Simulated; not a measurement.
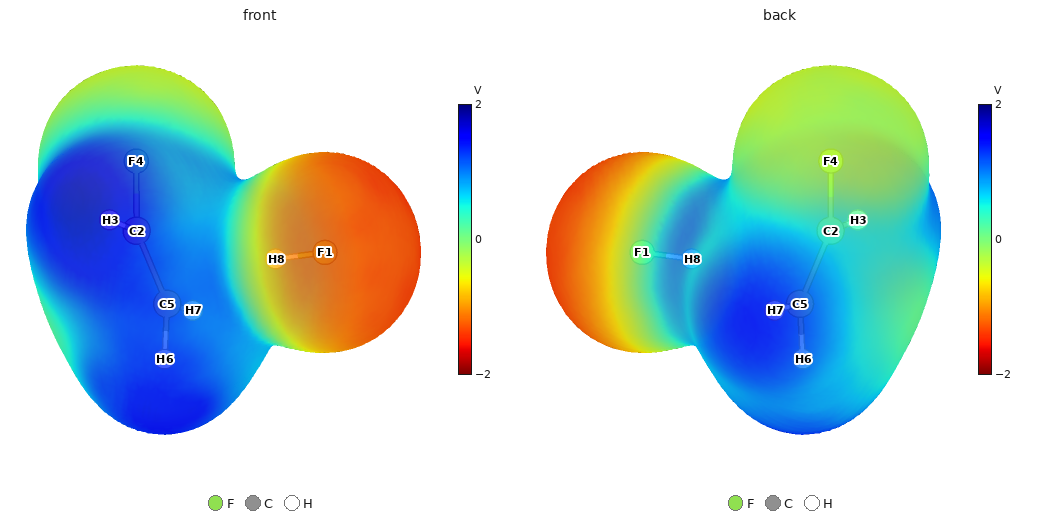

HF···C₂H₃F. The electrostatic potential painted on the density surface at 0.002 e/bohr³, seen from the front and from behind; red is negative and blue positive.

The product side of a reaction path; geometry: PBE0-D4/def2-TZVP.

Method: RKS PBE0-D4/def2-TZVPP.

```xyz
8

F    -1.5828   -1.1071    1.4559
C     0.5663   -0.2184   -0.7346
H     1.2347   -1.0417   -0.5052
F    -0.0105   -0.3533   -1.9240
C     0.3259    0.8164    0.0522
H     0.8420    0.8897    1.0000
H    -0.3441    1.6118   -0.2490
H    -1.0314   -0.5974    0.9046
```

**Describe the electrostatic potential map.**

The most negative region (about −1.4 V) lies over F1, the most positive (about +1.7 V) over H3.

Timing: the PBE0-D4/def2-TZVPP run behind this (8 atoms in its input) took 2.2 s of wall time on 2 threads of Intel Xeon Platinum 8259CL. The host was shared, so the time is rough. The program was a development build.
